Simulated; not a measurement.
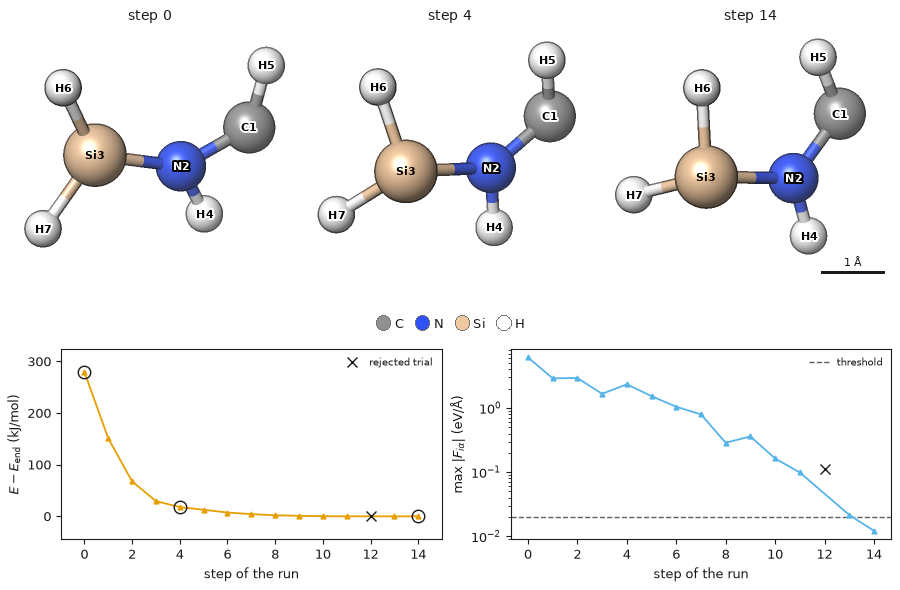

Frames of a relaxation of CH$_{4}$NSi (multiplicity 2), marked on the history of the run. A ball-and-stick model, seen at a tilt.

The run was meant to prepare an end point of a later path (hydrogen shift) calculation, from a guessed geometry; whether the relaxed structure still is that end point isn't judged here.

The calculation used UKS PBE0-D4/STO-3G. Set-up: collinear spin; force threshold 0.02 eV/Å; at most 50 steps.

### What happens along the run?

After 13 accepted moves (14 points after the start) the energy has fallen by 279.9 kJ/mol. Largest force component: 6.1 eV/Å at the start, 0.012 eV/Å at the end. The line search rejected the trial step at point 12 of the run, counted from 0. The largest move after the best rigid fit is that of H5, 0.80 Å. By element the largest moves are H 0.80 Å, Si 0.51 Å, C 0.28 Å, N 0.28 Å. Among the contacts that change: N2–Si3 1.642 → 1.815 Å, C1–H5 1.083 → 1.136 Å, C1–N2 1.298 → 1.344 Å, Si3–H7 1.446 → 1.461 Å. Among the angles between lasting bonds that change: N2–Si3–H6 133.0° → 100.3°, C1–N2–H4 84.5° → 114.4°, N2–C1–H5 124.7° → 105.6°. The run took 23 s on 1 thread of Arm Neoverse V2, on a shared host, peak memory 0.12 GiB. From step 0 to 4: Si3 moves most (0.46 Å), energy −261.9 kJ/mol. From step 4 to 14: H5 moves most (0.46 Å), energy −18.0 kJ/mol.

```csv
step,"E − E(0), kJ/mol","largest force component, eV/Å",note
0,0.00,6.1311,
1,-128.82,2.8984,
2,-212.17,2.9298,
3,-250.36,1.6608,
4,-261.88,2.3354,
5,-267.16,1.5293,
6,-272.47,1.0445,
7,-275.57,0.7937,
8,-277.79,0.2875,
9,-278.88,0.3603,
10,-279.60,0.1634,
11,-279.78,0.0989,
12,-279.78,0.1134,rejected
13,-279.87,0.0216,
14,-279.87,0.0122,
```

Limits of the set-up: STO-3G is a minimal basis, so the numbers are rough.
